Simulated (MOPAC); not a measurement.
## Excited-state calculation of C$_{14}$H$_{20}$ (part 1 of 2)

- system: C$_{14}$H$_{20}$
- method: PM3, closed shell, COSMO solvent dmso (MOPAC 23.2.5)

The geometry: force field.

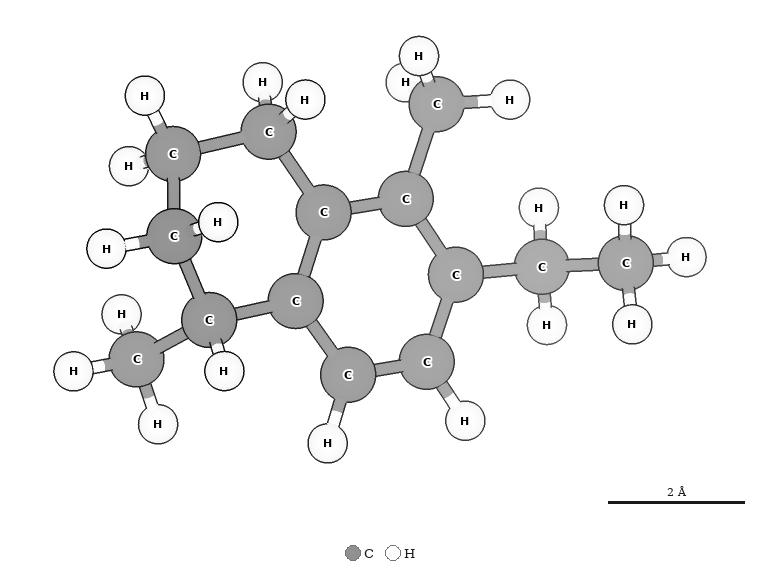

The structure (ball-and-stick view, seen at a tilt).

**Summary**

```json
{"quantity": "outcome", "value": "converged"}
{"quantity": "heat of formation", "value": "−22.65 kcal/mol"}
{"quantity": "basis functions", "value": "76"}
{"quantity": "HOMO", "value": "−9.31 eV"}
{"quantity": "LUMO", "value": "0.17 eV"}
{"quantity": "dipole moment", "value": "0.52 D"}
{"quantity": "hardware", "value": "1 thread of Arm Neoverse N1, 98 GiB of memory available, shared host"}
{"quantity": "peak memory", "value": "0.076 GiB"}
```

**Remarks**

MOPAC's energies along a path are heats of formation.

**The input (c14h20.mop)**
```
PM3 N**2=2.008 MECI PECI 1SCF C.I.=(10,1) EPS=46.8 AUX(PRECISION=6) THREADS=1
PM3 excited

C
C 1 r2
C 2 r3 1 a3
C 3 r4 2 a4 1 d4
C 4 r5 3 a5 2 d5
C 5 r6 4 a6 3 d6
C 6 r7 5 a7 4 d7
C 3 r8 4 a8 5 d8
C 8 r9 3 a9 4 d9
C 7 r10 6 a10 5 d10
C 10 r11 7 a11 6 d11
C 11 r12 10 a12 7 d12
C 6 r13 5 a13 4 d13
C 13 r14 6 a14 5 d14
H 1 r15 2 a15 3 d15
H 1 r16 15 a16 2 d16
H 1 r17 16 a17 15 d17
H 2 r18 3 a18 4 d18
H 2 r19 18 a19 3 d19
H 4 r20 5 a20 6 d20
H 5 r21 4 a21 20 d21
H 9 r22 8 a22 3 d22
H 9 r23 22 a23 8 d23
H 9 r24 22 a24 23 d24
H 10 r25 7 a25 6 d25
H 10 r26 25 a26 11 d26
H 11 r27 12 a27 13 d27
H 11 r28 27 a28 10 d28
H 12 r29 11 a29 27 d29
H 12 r30 29 a30 11 d30
H 13 r31 6 a31 5 d31
H 14 r32 13 a32 31 d32
H 14 r33 32 a33 13 d33
H 14 r34 32 a34 33 d34

r2 1.521883
r3 1.513868
a3 112.082250
r4 1.401783
a4 117.478540
d4 -87.973090
r5 1.390473
a5 120.938150
d5 -179.582570
r6 1.400886
a6 120.829770
d6 0.726720
r7 1.413178
a7 119.350160
d7 -0.693970
r8 1.415375
a8 119.300770
d8 1.439380
r9 1.511635
a9 120.307140
d9 179.087260
r10 1.517407
a10 120.039740
d10 -178.692770
r11 1.525410
a11 114.914040
d11 -15.886600
r12 1.519846
a12 110.376990
d12 45.188520
r13 1.520114
a13 118.180440
d13 178.390910
r14 1.534793
a14 110.552710
d14 -72.375220
r15 1.095391
a15 111.196160
d15 60.560670
r16 1.094602
a16 107.948830
d16 -120.951520
r17 1.094674
a17 108.063430
d17 116.232850
r18 1.095470
a18 110.716200
d18 148.154600
r19 1.097805
a19 104.874560
d19 117.758760
r20 1.087998
a20 118.811690
d20 -179.188550
r21 1.087804
a21 118.882180
d21 0.223140
r22 1.092998
a22 112.184490
d22 -30.311690
r23 1.094378
a23 108.879060
d23 -121.757150
r24 1.094074
a24 104.953410
d24 -116.717000
r25 1.096315
a25 109.981350
d25 -137.315300
r26 1.097453
a26 107.930390
d26 -116.959500
r27 1.096132
a27 110.080910
d27 177.253720
r28 1.096136
a28 106.565980
d28 -118.873640
r29 1.096332
a29 110.132480
d29 54.483560
r30 1.098253
a30 106.553210
d30 118.093980
r31 1.098675
a31 108.089290
d31 45.207070
r32 1.095278
a32 110.805970
d32 63.700280
r33 1.095654
a33 107.331900
d33 121.519290
r34 1.095169
a34 108.164010
d34 115.341080
```

Launch command:
```bash
mopac c14h20.mop
```

**What the program printed**
```
MOPAC v23.2.5
PM3 CALCULATION RESULTS

 *  PM3        - The PM3 Hamiltonian to be used
 *  C.I.=(N,M) - 1 DOUBLY FILLED LEVELS USED IN A C.I. INVOLVING 10 M.O.'S
 *  EPS=46.8   - USE COSMO IMPLICIT SOLVATION MODEL
 *  N**2=2.008 - USED IN COSMO-CI
 *  1SCF       - DO 1 SCF AND THEN STOP
 *  PECI       - SINGLE AND PAIRED ELECTRON EXCITATIONS ONLY
 *  THREADS=1  - MULTI-THREADING NOT USED
 *  AUX        - OUTPUT AUXILIARY INFORMATION
 *  MECI       - M.E.C.I. WORKING TO BE PRINTED
PM3 N**2=2.008 MECI PECI 1SCF C.I.=(10,1) EPS=46.8 AUX(PRECISION=6) THREADS=1 SYMMETRY
 PM3 excited

  ATOM    CHEMICAL      BOND LENGTH      BOND ANGLE     TWIST ANGLE
 NUMBER    SYMBOL       (ANGSTROMS)      (DEGREES)       (DEGREES)
   (I)                     NA:I           NB:NA:I       NC:NB:NA:I       NA    NB    NC
     1       C          0.00000000       0.0000000       0.0000000        0     0     0
     2       C          1.52188300  *    0.0000000       0.0000000        1     0     0
     3       C          1.51386800  *  112.0822500  *    0.0000000        2     1     0
     4       C          1.40178300  *  117.4785400  *  -87.9730900  *     3     2     1
     5       C          1.39047300  *  120.9381500  * -179.5825700  *     4     3     2
     6       C          1.40088600  *  120.8297700  *    0.7267200  *     5     4     3
     7       C          1.41317800  *  119.3501600  *   -0.6939700  *     6     5     4
     8       C          1.41537500  *  119.3007700  *    1.4393800  *     3     4     5
     9       C          1.51163500  *  120.3071400  *  179.0872600  *     8     3     4
    10       C          1.51740700  *  120.0397400  * -178.6927700  *     7     6     5
    11       C          1.52541000  *  114.9140400  *  -15.8866000  *    10     7     6
    12       C          1.51984600  *  110.3769900  *   45.1885200  *    11    10     7
    13       C          1.52011400  *  118.1804400  *  178.3909100  *     6     5     4
    14       C          1.53479300  *  110.5527100  *  -72.3752200  *    13     6     5
    15       H          1.09539100  *  111.1961600  *   60.5606700  *     1     2     3
    16       H          1.09460200  *  107.9488300  * -120.9515200  *     1    15     2
    17       H          1.09467400  *  108.0634300  *  116.2328500  *     1    16    15
    18       H          1.09547000  *  110.7162000  *  148.1546000  *     2     3     4
    19       H          1.09780500  *  104.8745600  *  117.7587600  *     2    18     3
    20       H          1.08799800  *  118.8116900  * -179.1885500  *     4     5     6
    21       H          1.08780400  *  118.8821800  *    0.2231400  *     5     4    20
    22       H          1.09299800  *  112.1844900  *  -30.3116900  *     9     8     3
    23       H          1.09437800  *  108.8790600  * -121.7571500  *     9    22     8
    24       H          1.09407400  *  104.9534100  * -116.7170000  *     9    22    23
    25       H          1.09631500  *  109.9813500  * -137.3153000  *    10     7     6
    26       H          1.09745300  *  107.9303900  * -116.9595000  *    10    25    11
    27       H          1.09613200  *  110.0809100  *  177.2537200  *    11    12    13
    28       H          1.09613600  *  106.5659800  * -118.8736400  *    11    27    10
    29       H          1.09633200  *  110.1324800  *   54.4835600  *    12    11    27
    30       H          1.09825300  *  106.5532100  *  118.0939800  *    12    29    11
    31       H          1.09867500  *  108.0892900  *   45.2070700  *    13     6     5
    32       H          1.09527800  *  110.8059700  *   63.7002800  *    14    13    31
    33       H          1.09565400  *  107.3319000  *  121.5192900  *    14    32    13
    34       H          1.09516900  *  108.1640100  *  115.3410800  *    14    32    33

          CARTESIAN COORDINATES

    NO.       ATOM           X           Y           Z

     1         C          0.0000      0.0000      0.0000
     2         C          1.5219      0.0000      0.0000
     3         C          2.0910      1.4028      0.0000
     4         C          2.2934      2.0187     -1.2429
     5         C          2.8205      3.3027     -1.3270
     6         C          3.1775      4.0094     -0.1714
     7         C          2.9839      3.4108      1.0941
     8         C          2.4009      2.1137      1.1840
     9         C          2.1721      1.4792      2.5368
    10         C          3.3374      4.1737      2.3573
    11         C          4.2282      5.3934      2.1433
    12         C          3.7312      6.2110      0.9625
    13         C          3.7827      5.3942     -0.3350
    14         C          5.2163      5.2954     -0.8740
    15         H         -0.3961      0.5020     -0.8894
    16         H         -0.3774     -1.0275      0.0036
    17         H         -0.4032      0.5128      0.8791
    18         H          1.9054     -0.5738      0.8507
    19         H          1.8816     -0.5371     -0.8873
    20         H          2.0398      1.4947     -2.1620
    21         H          2.9614      3.7494     -2.3088
    22         H          1.3371      0.7740      2.5260
    23         H          3.0763      0.9524      2.8571
    24         H          1.9038      2.2228      3.2930
    25         H          3.8506      3.5109      3.0639
    26         H          2.3995      4.5026      2.8226
    27         H          4.2305      6.0070      3.0516
    28         H          5.2642      5.0761      1.9778
    29         H          4.3233      7.1283      0.8627
    30         H          2.6968      6.5258      1.1553
    31         H          3.1852      5.9422     -1.0764
    32         H          5.6662      6.2897     -0.9675
    33         H          5.2340      4.8344     -1.8678
    34         H          5.8581      4.6900     -0.2251

           Empirical Formula: C14 H20  =    34 atoms

      MOLECULAR POINT GROUP   :   C1

      RHF CALCULATION, NO. OF DOUBLY OCCUPIED LEVELS = 38

 -------------------------------------------------------------------------------
 PM3 N**2=2.008 MECI PECI 1SCF C.I.=(10,1) EPS=46.8 AUX(PRECISION=6) THREADS=1 SYMMETRY
 PM3 excited

     1SCF WAS SPECIFIED, SO BFGS WAS NOT USED
     SCF FIELD WAS ACHIEVED

                              PM3 CALCULATION

          FINAL HEAT OF FORMATION =        -22.65497 KCAL/MOL =     -94.78841 KJ/MOL
          VAN DER WAALS AREA      =        238.80 SQUARE ANGSTROMS

          DIELECTRIC ENERGY       =         -0.07332 EV
          COSMO AREA              =        238.80 SQUARE ANGSTROMS
          COSMO VOLUME            =        263.34 CUBIC ANGSTROMS

          IONIZATION POTENTIAL    =          9.313620 EV          STATE:   1 SINGLET A
          HOMO LUMO ENERGIES (EV) =         -9.314  0.168
          NO. OF FILLED LEVELS    =         38
          MOLECULAR WEIGHT        =        188.3120         POINT GROUP:  C1

          MOLECULAR DIMENSIONS (Angstroms)

            Atom       Atom       Distance
            H    32    H    16     9.53984
            H    27    H    20     5.80479
            H    30    H    23     4.02221

          SCF CALCULATIONS        =          2

          WALL-CLOCK TIME         =      0.105 SECONDS
          COMPUTATION TIME        =      0.102 SECONDS

  ATOM    CHEMICAL      BOND LENGTH      BOND ANGLE     TWIST ANGLE
 NUMBER    SYMBOL       (ANGSTROMS)      (DEGREES)       (DEGREES)
   (I)                     NA:I           NB:NA:I       NC:NB:NA:I       NA    NB    NC
     1       C          0.00000000       0.0000000       0.0000000        0     0     0
     2       C          1.52188300  *    0.0000000       0.0000000        1     0     0
     3       C          1.51386800  *  112.0822500  *    0.0000000        2     1     0
     4       C          1.40178300  *  117.4785400  *  -87.9730900  *     3     2     1
     5       C          1.39047300  *  120.9381500  * -179.5825700  *     4     3     2
     6       C          1.40088600  *  120.8297700  *    0.7267200  *     5     4     3
     7       C          1.41317800  *  119.3501600  *   -0.6939700  *     6     5     4
     8       C          1.41537500  *  119.3007700  *    1.4393800  *     3     4     5
     9       C          1.51163500  *  120.3071400  *  179.0872600  *     8     3     4
    10       C          1.51740700  *  120.0397400  * -178.6927700  *     7     6     5
    11       C          1.52541000  *  114.9140400  *  -15.8866000  *    10     7     6
    12       C          1.51984600  *  110.3769900  *   45.1885200  *    11    10     7
    13       C          1.52011400  *  118.1804400  *  178.3909100  *     6     5     4
    14       C          1.53479300  *  110.5527100  *  -72.3752200  *    13     6     5
    15       H          1.09539100  *  111.1961600  *   60.5606700  *     1     2     3
    16       H          1.09460200  *  107.9488300  * -120.9515200  *     1    15     2
    17       H          1.09467400  *  108.0634300  *  116.2328500  *     1    16    15
    18       H          1.09547000  *  110.7162000  *  148.1546000  *     2     3     4
    19       H          1.09780500  *  104.8745600  *  117.7587600  *     2    18     3
    20       H          1.08799800  *  118.8116900  * -179.1885500  *     4     5     6
    21       H          1.08780400  *  118.8821800  *    0.2231400  *     5     4    20
    22       H          1.09299800  *  112.1844900  *  -30.3116900  *     9     8     3
    23       H          1.09437800  *  108.8790600  * -121.7571500  *     9    22     8
    24       H          1.09407400  *  104.9534100  * -116.7170000  *     9    22    23
    25       H          1.09631500  *  109.9813500  * -137.3153000  *    10     7     6
    26       H          1.09745300  *  107.9303900  * -116.9595000  *    10    25    11
    27       H          1.09613200  *  110.0809100  *  177.2537200  *    11    12    13
    28       H          1.09613600  *  106.5659800  * -118.8736400  *    11    27    10
    29       H          1.09633200  *  110.1324800  *   54.4835600  *    12    11    27
    30       H          1.09825300  *  106.5532100  *  118.0939800  *    12    29    11
    31       H          1.09867500  *  108.0892900  *   45.2070700  *    13     6     5
    32       H          1.09527800  *  110.8059700  *   63.7002800  *    14    13    31
    33       H          1.09565400  *  107.3319000  *  121.5192900  *    14    32    13
    34       H          1.09516900  *  108.1640100  *  115.3410800  *    14    32    33

                             CARTESIAN COORDINATES
```
